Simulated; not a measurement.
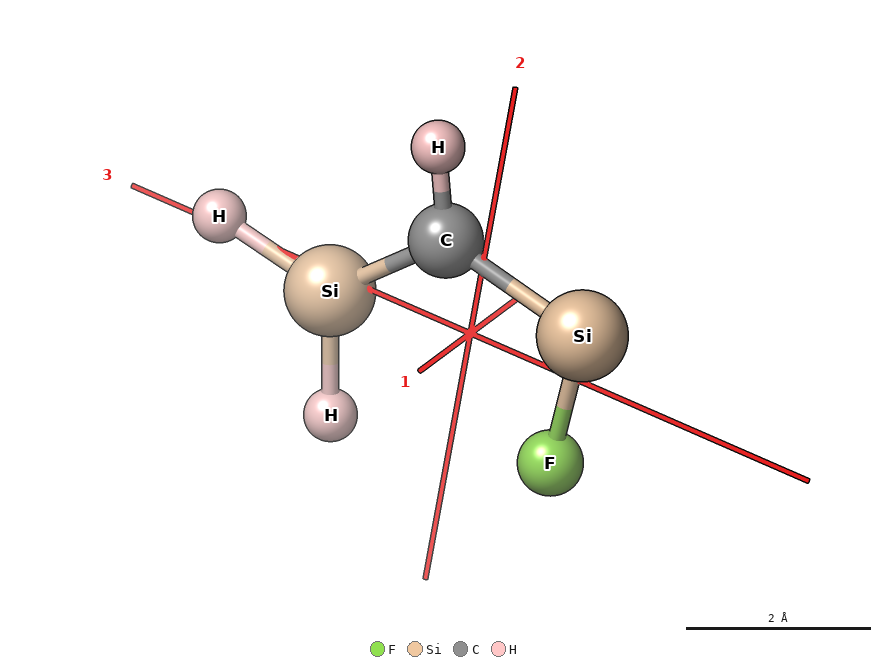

The three principal axes of inertia are drawn and numbered. Depth is shown by fading: the farther an atom, the more it takes the colour of the background. Computed geometry: PBE-D4/def2-SVP optimisation. No frequency run is at hand to confirm it as a minimum. Masses are those of the most abundant isotopes; constants are for the rigid equilibrium geometry.

Which line is the a axis (least moment of inertia), which b and which c?

Answer. a is line 3, b is line 2, c is line 1; the moments are 52.2, 180, 232 u Å².

What kind of rotor is it, and what are its rotational constants in cm⁻¹?

Answer. An asymmetric top (Cs): A = 0.323, B = 0.0935, C = 0.0725 cm⁻¹. Ray's parameter κ is −0.83, nearer the prolate limit.

Timing: the calculation behind this (7 atoms in its input) took 8.5 s of wall time on 2 threads of AMD EPYC 9R45. The host was shared, and the program was a development build.
